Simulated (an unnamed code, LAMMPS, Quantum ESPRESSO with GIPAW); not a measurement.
# Melt-quench, DFT and GIPAW on a model aluminate glass

Wanted: shifts and quadrupolar couplings for each kind of site, and the spectra that follow. The system is an aluminate glass of 25 atoms, Al6Sr5O14.

## 1. Melt and quench

A disordered network takes many picoseconds of dynamics to form, which is cheap only with a classical potential.

3 Al2O3 and 5 SrO are placed at random in a cube, melted at 3500 K and cooled at 50 K/ps under a pair potential with partial charges, then annealed from 600 K and put through a short minimisation. The parameters are a working set for making starting structures, not a validated force field for this composition.

Contents of glass.data:

```
glass

25 atoms
3 atom types

0 7.0203 xlo xhi
0 7.0203 ylo yhi
0 7.0203 zlo zhi

Masses

1 26.982 # Al
2 87.620 # Sr
3 15.999 # O

Atoms # charge

1 1 1.8000 4.5366 2.1677 3.6173
2 1 1.8000 5.1087 3.5918 6.3059
3 1 1.8000 3.8973 5.9675 0.6858
4 1 1.8000 5.0338 0.3747 5.7214
5 1 1.8000 1.6835 1.0064 4.4040
6 1 1.8000 1.9845 4.7329 3.6947
7 2 1.2000 0.0451 1.9294 5.8455
8 2 1.2000 2.4037 4.0429 5.7109
9 2 1.2000 1.2308 5.6672 5.2608
10 2 1.2000 3.9852 1.2848 0.7240
11 2 1.2000 6.5691 2.7695 0.7267
12 3 -1.2000 1.0942 4.5211 1.6758
13 3 -1.2000 0.8933 1.4147 0.5787
14 3 -1.2000 6.5397 1.9278 3.8931
15 3 -1.2000 6.6083 5.0248 4.1982
16 3 -1.2000 4.2473 4.0801 3.6175
17 3 -1.2000 1.5759 0.8970 2.3767
18 3 -1.2000 2.4563 2.6730 0.4563
19 3 -1.2000 6.6406 6.1901 1.7231
20 3 -1.2000 0.6514 2.6893 2.7078
21 3 -1.2000 3.3775 0.1225 4.4453
22 3 -1.2000 2.5689 5.9580 2.0642
23 3 -1.2000 6.9066 4.1286 6.4697
24 3 -1.2000 2.9221 6.0381 5.8712
25 3 -1.2000 4.5631 5.6398 4.7348
```

Contents of in.glass:

```
units metal
atom_style charge
boundary p p p
read_data glass.data
pair_style hybrid/overlay coul/dsf 0.25 8.0 pedone 5.5
pair_coeff * * coul/dsf
pair_coeff 1 1 pedone 0 1 1 20 # Al-Al
pair_coeff 1 2 pedone 0 1 1 20 # Al-Sr
pair_coeff 1 3 pedone 0.361581 1.900442 2.164818 0.9 # Al-O
pair_coeff 2 2 pedone 0 1 1 20 # Sr-Sr
pair_coeff 2 3 pedone 0.019623 1.886 3.32833 3 # Sr-O
pair_coeff 3 3 pedone 0.042395 1.379316 3.618701 22 # O-O
neigh_modify every 1 delay 0 check yes one 4000
minimize 1e-6 1e-6 300 3000
reset_timestep 0
timestep 0.001
velocity all create 3500 6291 mom yes rot yes
thermo_style custom step temp pe press vol density
thermo 5000
fix 1 all nvt temp 3500 3500 0.1
run 20000
unfix 1
timestep 0.002
thermo 2666
dump 1 all custom 6400 quench.dump id type xs ys zs
dump_modify 1 sort id
fix 2 all nvt temp 3500 300 0.1
run 32000
unfix 2
undump 1
thermo 2500
fix 3 all npt temp 600 300 0.1 iso 1.0 1.0 1.0
run 15000
unfix 3
fix 4 all box/relax iso 0.0
minimize 1e-10 1e-8 2000 20000
write_dump all custom final.dump id type xs ys zs modify sort id
```

Command:

```sh
$ lmp -in in.glass -log none -nocite
```

Numbers of over 12 decimals in the logs are rounded to 6 here.

The program printed:

```text
LAMMPS
  orthogonal box = (0 0 0) to (7.0203 7.0203 7.0203)
  25 atoms
   Step          Temp          E_pair         E_mol          TotEng         Press
         0   0             -93.546432      0             -93.546432      528908.38
        86   0             -265.94287      0             -265.94287      48757.533
Loop on 1 procs for 86 steps with 25 atoms
Minimization stats:
  Stopping criterion = linesearch alpha is zero
  Energy initial, next-to-last, final =
     -93.546432  -265.942870252411  -265.942870252411
   Step          Temp          PotEng         Press          Volume        Density
         0   3500          -265.94287      82276.916      345.99276      3.9545554
      5000   3202.3662     -254.57777      92736.938      345.99276      3.9545554
     10000   2940.9438     -253.40412      121308.79      345.99276      3.9545554
     15000   3306.6981     -250.13064      85559.935      345.99276      3.9545554
     20000   3632.8976     -253.14209      157564.01      345.99276      3.9545554
Loop on 1 procs for 20000 steps with 25 atoms
   Step          Temp          PotEng         Press          Volume        Density
     20000   3632.8976     -253.14209      157564.01      345.99276      3.9545554
     21328   3427.5441     -260.54168      46540.787      345.99276      3.9545554
     23994   3248.6292     -257.20814      94690.619      345.99276      3.9545554
     26660   2782.7        -257.407        23258.833      345.99276      3.9545554
     29326   2709.8509     -259.91159      54952.229      345.99276      3.9545554
     31992   2142.9551     -259.04447      50083.161      345.99276      3.9545554
     34658   1898.8214     -260.67824      33028.421      345.99276      3.9545554
     37324   1623.9913     -259.55219      72432.85       345.99276      3.9545554
     39990   2036.3817     -263.4091       79476.692      345.99276      3.9545554
     42656   993.77555     -262.97554      8760.5837      345.99276      3.9545554
     45322   830.60201     -265.02442      54355.475      345.99276      3.9545554
     47988   551.65982     -265.99401      44620.96       345.99276      3.9545554
     50654   414.12892     -267.55035      15396.958      345.99276      3.9545554
     52000   441.44338     -267.72648      38639.813      345.99276      3.9545554
Loop on 1 procs for 32000 steps with 25 atoms
   Step          Temp          PotEng         Press          Volume        Density
     52000   441.44338     -267.72648      38639.813      345.99276      3.9545554
     52500   612.09837     -266.49111      8818.3099      371.03112      3.6876895
     55000   515.65256     -266.76753     -28849.365      368.49682      3.7130512
     57500   325.86893     -267.46974     -14425.667      360.22493      3.7983144
     60000   451.83649     -267.38905     -43.278451      361.25019      3.7875345
     62500   525.65481     -267.99147      10258.358      353.71589      3.8682106
     65000   334.4602      -267.53711      4806.7928      352.26567      3.8841354
     67000   337.59104     -267.91982      6299.5645      363.33286      3.7658239
Loop on 1 procs for 15000 steps with 25 atoms
WARNING: Energy due to 1 extra global DOFs will be included in minimizer energies
   Step          Temp          PotEng         Press          Volume        Density
     67000   337.59104     -267.91982      6299.5645      363.33286      3.7658239
     67009   337.59104     -267.92141      5888.5354      363.45469      3.7645615
Loop on 1 procs for 9 steps with 25 atoms
Minimization stats:
  Stopping criterion = energy tolerance
  Energy initial, next-to-last, final =
     -267.919821596903  -267.921413581133  -267.921413605001
```

## 2. Relaxation by DFT

NMR parameters follow bond lengths and angles closely, so the start is relaxed by DFT first. Cell and atoms are free.

This step: DFT, PBE, plane waves, PAW, scalar-relativistic, relaxation; PAW set soft_1 (unnamed code).

Contents of input.yaml:

```yaml
crystal:
  lattice:
    - [7.1364696972, 0.0, 0.0]
    - [0.0, 7.1364696972, 0.0]
    - [0.0, 0.0, 7.1364696972]
  atoms:
    - { symbol: Al, position: [0.20975, 0.816251, 0.420253] }
    - { symbol: Al, position: [0.965984, 0.482217, 0.51395] }
    - { symbol: Al, position: [0.676173, 0.867553, 0.895426] }
    - { symbol: Al, position: [0.931114, 0.099988, 0.631301] }
    - { symbol: Al, position: [0.515802, 0.592013, 0.179925] }
    - { symbol: Al, position: [0.640079, 0.819453, 0.507895] }
    - { symbol: Sr, position: [0.825495, 0.099875, 0.194008] }
    - { symbol: Sr, position: [0.235436, 0.858848, 0.876751] }
    - { symbol: Sr, position: [0.329811, 0.153509, 0.241822] }
    - { symbol: Sr, position: [0.480061, 0.418115, 0.689715] }
    - { symbol: Sr, position: [0.003429, 0.551521, 0.004368] }
    - { symbol: O, position: [0.107251, 0.87067, 0.206482] }
    - { symbol: O, position: [0.805713, 0.66604, 0.467515] }
    - { symbol: O, position: [0.722185, 0.046553, 0.516912] }
    - { symbol: O, position: [0.445829, 0.805383, 0.347867] }
    - { symbol: O, position: [0.684862, 0.696647, 0.052718] }
    - { symbol: O, position: [0.547819, 0.768163, 0.720455] }
    - { symbol: O, position: [0.541385, 0.407642, 0.321653] }
    - { symbol: O, position: [0.344154, 0.525833, 0.018333] }
    - { symbol: O, position: [0.538804, 0.047405, 0.99451] }
    - { symbol: O, position: [0.142041, 0.0159, 0.553047] }
    - { symbol: O, position: [0.93407, 0.332255, 0.698671] }
    - { symbol: O, position: [0.01365, 0.3619, 0.319931] }
    - { symbol: O, position: [0.174905, 0.619457, 0.561848] }
    - { symbol: O, position: [0.887707, 0.955889, 0.836996] }
  symmetry: { detect: false }
kpoints:
  mp_grid: { grid: [2, 2, 2] }
scf:
  occupations: { method: fermi_dirac, width: 0.05 }
hamiltonian:
  xc: pbe
  pseudopotentials: { kind: paw, paw: { folder: soft_1 } }
output:
  forces: true
  stress: true
relax:
  f_tol: 0.04
  max_steps: 100
  escape_saddle: false
  cell: { stress_tol: 0.4, fix: [] }
```

Command:

```sh
$ dft run input.yaml --threads 4 --pin off --max-ram 14336MiB --backend cpu --events-out ev --progress --plain --runs-dir out
```

The program printed:

```text
Engine: dft, aarch64-unknown-linux-gnu
Pseudopotentials: kind: paw
Pseudopotential: Al, paw, valence charge 3, recommended cutoff 420 eV (normal), soft_1/Al.paw
Pseudopotential: Sr, paw, valence charge 10, recommended cutoff 420 eV (normal), soft_1/Sr.paw
Pseudopotential: O, paw, valence charge 6, recommended cutoff 420 eV (normal), soft_1/O.paw
Functional definition: PBE
  parameter kappa = 0.804
  parameter beta = 0.066725
  exchange = pbe_x(kappa = kappa, mu = beta*pi^2/3)
  correlation = pbe_c(beta = beta)
Crystal: 25 atoms, lattice volume = 363.455 Å³
Basis set: ecut = 420 eV, 7123 PW (Γ), exchange–correlation on 96×96×96 points (8 copies of the dense FFT grid, shifted against one another)
Bands: 101, of which v1, the nominal top of the filled ones, is band 76 counted from 1 (75 counted from 0)
Symmetry: 1 space group operations
k-points: 8
Non-local potential: Al, projectors of the file, l = 0: 2, l = 1: 2, l = 2: 1
Non-local potential: Sr, projectors of the file, l = 0: 3, l = 1: 2, l = 2: 2
Non-local potential: O, projectors of the file, l = 0: 2, l = 1: 2, l = 2: 1
PAW form: soft (Blöchl's): semilocal exchange-correlation on the pseudo side does not see the compensation charge
PAW one-centre angular grid: Al, 110 points (default); XC on 64 Gauss nodes
PAW one-centre angular grid: Sr, 110 points (default); XC on 64 Gauss nodes
PAW one-centre angular grid: O, 110 points (default); XC on 64 Gauss nodes
Initial density: superposition of atomic densities (chi_scale 0.1, normalization cell, long waves kept (reshape's long-wave potential 0.43 eV rms))
Initial wavefunctions: pseudopotential atomic-orbital guess
Functional: x = pbe(κ = 0.804, μ = 0.219515), c = pbe(β = 0.066725)
SCF iter   1: F=—  HF=-28933.575264 eV  |F-HF|=—  |Δ(HF+E_count)|=         —  Δρ=6.21e-2  dr2=2.67e1  ethr=3.10e-3  ⟨swp⟩=11.8  Hψ=4868  notcnv=0  defer=91
preconditioner: auto → Resta (q_TF=auto, 2.359 Å⁻¹)  ε∞=3.8  [insulator: Δε(μ)=0.898 eV  Ē_g=13.905 eV  σ=0.050 eV  W_gap=1.00  n_scr=80 (ndim 8)  ℏωp=23.2 eV  f_vac=0.000  D(μ)=0.00/eV (n_scr^D=0)  ε∞_Penn≈3.8]
SCF iter   2: F=—  HF=-28927.068301 eV  |F-HF|=—  |Δ(HF+E_count)|=    6.51e0  Δρ=3.40e-2  dr2=7.92e0  ethr=3.10e-3  ⟨swp⟩=3.0  Hψ=1631  notcnv=0  defer=141
SCF iter   3: F=—  HF=-28924.910136 eV  |F-HF|=—  |Δ(HF+E_count)|=    2.16e0  Δρ=2.17e-2  dr2=1.81e0  ethr=3.10e-3  ⟨swp⟩=5.0  Hψ=2122  notcnv=0  defer=142
SCF iter   4: F=—  HF=-28924.556529 eV  |F-HF|=—  |Δ(HF+E_count)|=   3.54e-1  Δρ=6.45e-3  dr2=1.29e-1  ethr=1.19e-3  ⟨swp⟩=3.4  Hψ=1383  notcnv=0  defer=142
SCF iter   5: F=—  HF=-28924.595716 eV  |F-HF|=—  |Δ(HF+E_count)|=   3.92e-2  Δρ=4.41e-3  dr2=5.89e-2  ethr=8.46e-5  ⟨swp⟩=2.2  Hψ=1399  notcnv=0  defer=146
SCF iter   6: F=—  HF=-28924.588080 eV  |F-HF|=—  |Δ(HF+E_count)|=   7.64e-3  Δρ=7.92e-4  dr2=3.28e-3  ethr=3.87e-5  ⟨swp⟩=2.0  Hψ=1266  notcnv=0  defer=146
SCF iter   7: F=—  HF=-28924.591579 eV  |F-HF|=—  |Δ(HF+E_count)|=   3.50e-3  Δρ=4.07e-4  dr2=6.35e-4  ethr=2.16e-6  ⟨swp⟩=2.0  Hψ=1265  notcnv=0  defer=146
SCF iter   8: F=—  HF=-28924.591841 eV  |F-HF|=—  |Δ(HF+E_count)|=   2.62e-4  Δρ=2.37e-4  dr2=1.88e-4  ethr=4.18e-7  ⟨swp⟩=2.0  Hψ=1228  notcnv=0  defer=146
SCF iter   9: F=—  HF=-28924.591867 eV  |F-HF|=—  |Δ(HF+E_count)|=   2.58e-5  Δρ=5.01e-5  dr2=1.38e-5  ethr=1.24e-7  ⟨swp⟩=2.0  Hψ=1226  notcnv=0  defer=146
SCF iter  10: F=—  HF=-28924.592583 eV  |F-HF|=—  |Δ(HF+E_count)|=   7.16e-4  Δρ=5.55e-5  dr2=9.15e-6  ethr=9.08e-9  ⟨swp⟩=2.0  Hψ=1375  notcnv=0  defer=146
SCF iter  11: F=—  HF=-28924.592583 eV  |F-HF|=—  |Δ(HF+E_count)|=   2.63e-7  Δρ=1.44e-5  dr2=8.64e-7  ethr=6.02e-9  ⟨swp⟩=2.0  Hψ=1225  notcnv=0  defer=146
SCF iter  12: F=-28924.592584 eV  HF=-28924.592583 eV  |F-HF|=4.75e-8  |Δ(HF+E_count)|=   7.66e-7  Δρ=3.85e-6  dr2=6.98e-8  ethr=6.58e-11  ⟨swp⟩=3.0  Hψ=3194  notcnv=0
[...]
basis re-selected at this cell: Δ(F+E_penalty+E_count) = -2.882e-3 eV, ΔP = +0.005 GPa vs the last step (what re-selecting the basis moved, of the pressure what is left beyond the Pulay correction that the steps carried, after the strain that the cell walked since its last selection, with what the two solves' SCF thresholds leave and, on support functions, any second-order correction that the steps lacked; it is no m [...]
SCF converged after 4 iterations
Free energy (F): -28927.720537 eV
Harris-Foulkes:  -28927.720537 eV  (|F-HF|=1.09e-8)
Internal energy: -28927.720537 eV  (E = F + TS)
E sigma→0 (E₀):  -28927.720537 eV
Fermi energy:    7.012320 eV
--- Per-component energies (eV) ---
  E_band       = -593.054224
  E_kinetic    = 3703.424081
  E_local      = -9323.709475  (includes V_loc(G=0)·N_el)
  E_nonlocal   = 1957.269760
  E_hartree    = 3084.807257
  E_xc         = -2124.701564
  E_vxc        = -2257.133703  (∫ρ·V_xc dr)
  E_paw        = -18549.154927  (= ΣΔE_a)
  E_vpaw       = -842.525342  (= ΣTr[D̂ρ^β])
  E_aug_tail   = 0.010765  (compensation charges beyond the density's cutoff)
  E_ewald      = -7675.666434
  E_smearing   = -0.000000  (= −TS)
  E_closure    = -0.000000  (closes the sum)
  Σ components = -28927.720537   (vs F -28927.720537, Δ=0.00e0)
--- Forces (eV/Å), atoms counted from 1 ---
  atom   1  Al    -0.01754595    -0.01932070    -0.01075356
  atom   2  Al    -0.01142040     0.02509589    -0.00612556
  atom   3  Al    -0.03149598    -0.00494511     0.01267607
  atom   4  Al     0.02543686    -0.01103755     0.01795506
  atom   5  Al    -0.00243549     0.00151092    -0.02592658
  atom   6  Al     0.01136480    -0.01100826    -0.00009865
  atom   7  Sr    -0.01289165    -0.00631787    -0.01028506
  atom   8  Sr     0.00018292     0.01149646    -0.01015857
  atom   9  Sr    -0.01148470     0.00529337    -0.01172031
  atom  10  Sr     0.01166549     0.00338215     0.00378172
  atom  11  Sr     0.00338755     0.01322985     0.00452937
  atom  12  O      0.00570627     0.02011580     0.01368646
  atom  13  O      0.00661815    -0.01125466     0.00429040
  atom  14  O     -0.00305541     0.00484984    -0.00348287
[...]
atom  21  O     -0.00490795    -0.00684989     0.00926311
  atom  22  O      0.00483295     0.00851625    -0.00601473
  atom  23  O      0.00232679     0.00153138    -0.00275375
  atom  24  O     -0.01682719    -0.02399129     0.00149981
  atom  25  O      0.00779765    -0.00129514    -0.00879077
  max |Σ_I F_I| component: 7.50e-5 eV/Å
--- Stress (GPa, compression-positive) ---
       -0.023828       0.014701      -0.059428
        0.014697       0.100276      -0.009920
       -0.059417      -0.009905       0.055924
  P = ⅓ Tr σ = 0.0441 GPa (0.441 kbar)
--- Relaxed structure (11 steps of the walk, 10 accepted, 2 SCFs on fresh bases) ---
  F+E_penalty+E_count = -28927.72053686 eV   max|allowed force component| = 3.150e-2 eV/Å   (the final SCF, on the basis selected at the relaxed cell)
  cell:  # Å, volume = 375.6609 Å³
    - [7.205682, 0.389865, 0.169243]
    - [0.389865, 7.200898, -0.223553]
    - [0.169243, -0.223553, 7.272716]
  atoms:
    - { symbol: Al, position: [0.194756, 0.801629, 0.422374] }
    - { symbol: Al, position: [0.987635, 0.474755, 0.506707] }
    - { symbol: Al, position: [0.656925, 0.872596, 0.900095] }
    - { symbol: Al, position: [0.904964, 0.096528, 0.650733] }
    - { symbol: Al, position: [0.511248, 0.587782, 0.164853] }
    - { symbol: Al, position: [0.645012, 0.816890, 0.490071] }
    - { symbol: Sr, position: [0.819770, 0.128464, 0.197770] }
    - { symbol: Sr, position: [0.236783, 0.871252, 0.878456] }
    - { symbol: Sr, position: [0.343735, 0.159440, 0.286101] }
    - { symbol: Sr, position: [0.518109, 0.441729, 0.684157] }
    - { symbol: Sr, position: [0.00846644, 0.566408, 0.088492] }
    - { symbol: O, position: [0.100753, 0.866038, 0.210507] }
    - { symbol: O, position: [0.837918, 0.658742, 0.431263] }
    - { symbol: O, position: [0.713941, 0.047896, 0.506525] }
    - { symbol: O, position: [0.448005, 0.789108, 0.347580] }
    - { symbol: O, position: [0.697274, 0.682658, 0.041466] }
    - { symbol: O, position: [0.552383, 0.772389, 0.707375] }
    - { symbol: O, position: [0.562613, 0.390434, 0.292448] }
    - { symbol: O, position: [0.346374, 0.555824, -0.00716741] }
    - { symbol: O, position: [0.487888, 0.045440, 0.999061] }
    - { symbol: O, position: [0.138800, 0.00494613, 0.575947] }
    - { symbol: O, position: [0.890166, 0.345417, 0.683977] }
    - { symbol: O, position: [0.041831, 0.327929, 0.300465] }
    - { symbol: O, position: [0.189348, 0.595734, 0.554289] }
    - { symbol: O, position: [0.868810, 0.979053, 0.858807] }
```

Elapsed: 62 s, on 4 threads of Arm Neoverse V1, shared host; peak memory 1.1 GiB; 4 min of CPU time.

Relaxation path:

| step | energy less that of the first step (eV) | largest force component (eV/Å) | pressure (GPa) | volume (Å³) |
| --- | --- | --- | --- | --- |
| 1 | 0.0000 | 3.2742 | 6.53 | 363.45 |
| 2 | -1.8315 | 1.9547 | 4.71 | 362.27 |
| 3 | -2.5913 | 0.8763 | 1.85 | 366.50 |
| 4 | -2.8450 | 0.4733 | 0.74 | 368.31 |
| 5 | -2.9865 | 0.2417 | 0.29 | 370.71 |
| 6 | -2.9558 | 0.4043 | -0.31 | 374.92 |
| 7 | -3.0466 | 0.0900 | 0.20 | 372.27 |
| 8 | -3.0488 | 0.0879 | -0.10 | 375.03 |
| 9 | -3.0518 | 0.0948 | -0.04 | 374.59 |
| 10 | -3.0556 | 0.0134 | 0.00 | 374.06 |
| 11* | -3.1232 | 0.0145 | 0.28 | 374.06 |
| 12 | -3.1251 | 0.0315 | 0.04 | 375.66 |
| 13* | -3.1280 | 0.0315 | 0.04 | 375.66 |

Relaxation steps marked * repeat the geometry before them on a plane-wave basis chosen anew for their cell, so energy and pressure can jump there. Relaxation step 6 was tried and not accepted.

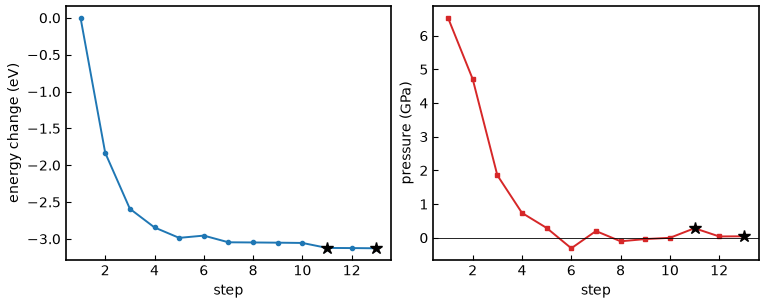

Energy and pressure along the relaxation. Stars mark steps on a basis chosen anew.

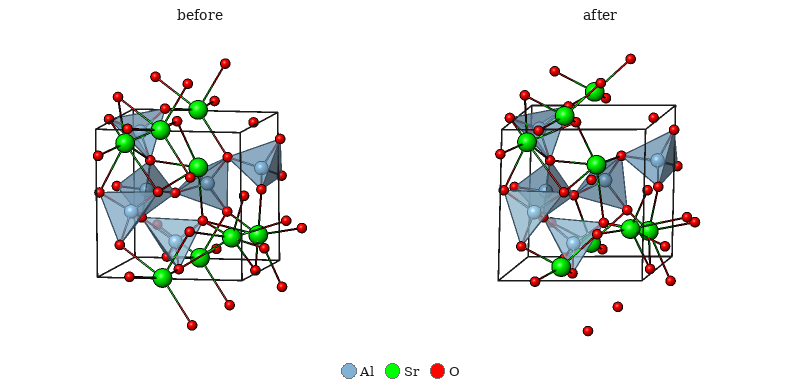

The structure before and after the relaxation, drawn at the same scale. Bonds to atoms that aren't drawn are left out.

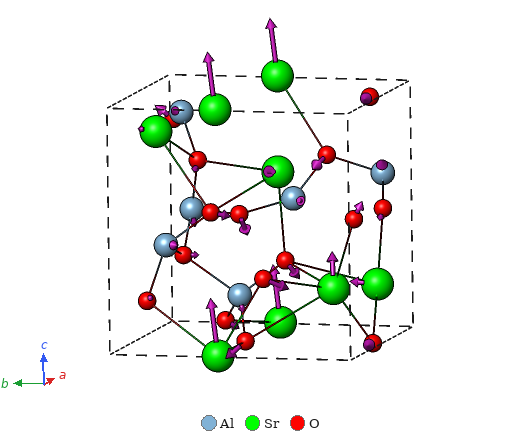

Displacements in the relaxation, exaggerated, measured against the changing cell; the longest in the cell stands for 0.62 Å. Bonds to atoms that aren't drawn are left out. Some periodic images of atoms are drawn too.

```csv
cell as run,before,after,change
a (Å),7.136,7.218,+1.1 %
b (Å),7.136,7.215,+1.1 %
c (Å),7.136,7.278,+2.0 %
α (°),90.00,93.46,+3.8 %
β (°),90.00,87.42,-2.9 %
γ (°),90.00,83.85,-6.8 %
volume (Å³/atom),14.54,15.03,+3.4 %
```

The atoms that moved most (Å, as changes of fractional coordinates times the final cell):

| atom | dx | dy | dz | length |
| --- | --- | --- | --- | --- |
| Sr11 | 0.056 | 0.090 | 0.609 | 0.619 |
| O20 | -0.367 | -0.035 | 0.025 | 0.369 |
| O22 | -0.314 | 0.081 | -0.117 | 0.345 |
| Sr9 | 0.110 | 0.038 | 0.323 | 0.343 |
| O13 | 0.223 | -0.032 | -0.257 | 0.341 |
| Sr10 | 0.282 | 0.186 | -0.039 | 0.341 |
| O23 | 0.187 | -0.229 | -0.129 | 0.323 |
| O19 | 0.023 | 0.223 | -0.192 | 0.295 |

Final coordinates:

```xyz
25
Lattice="7.2057 0.3899 0.1692 0.3899 7.2009 -0.2236 0.1692 -0.2236 7.2727" Properties=species:S:1:pos:R:3 pbc="T T T"
Al    1.7874    5.7540    2.9256
Al    7.3874    3.6904    3.7462
Al    5.2261    6.3384    6.4622
Al    6.6686    0.9024    4.8642
Al    3.9409    4.3950    1.1541
Al    5.0492    6.0242    3.4907
Sr    5.9906    1.2004    1.5483
Sr    2.1945    6.1697    6.2341
Sr    2.5874    1.2182    2.1033
Sr    4.0213    3.2299    4.9646
Sr    0.2968    4.0622    0.5184
O     1.0993    6.2285    1.3544
O     6.3676    4.9738    3.1310
O     5.2488    0.5100    3.7939
O     3.5947    5.7792    2.4273
O     5.2975    5.1783    0.2670
O     4.4011    5.6191    5.0654
O     4.2557    2.9654    2.1348
O     2.7113    4.1391   -0.1178
O     3.7024    0.2941    7.3383
O     1.0996   -0.0390    4.2111
O     6.6647    2.6815    5.0478
O     0.4801    2.3105    2.1190
O     1.6904    4.2397    3.9301
O     6.7874    7.1968    6.1740
```

(Part 1 of 3 ends here.)

[Banner, clock, file and message-heading lines were taken out of the pw.x and gipaw.x logs.]

[Logs are printed without paths, hosts, clocks, repeated set-up lines and the standing remarks that a program may print on its own settings, such as how far it seeks lower states.]

[Hosts, paths, dates, database ids (printed as entryN), source tags and the programs' standing remarks are cut or masked in the printed files.]

[Where a shifted k mesh is named, it is that of the shielding runs; field gradients and relaxations by the unnamed code can have run on the unshifted mesh.]

[This study's Quantum ESPRESSO runs used a patched development version (8.0dev).]
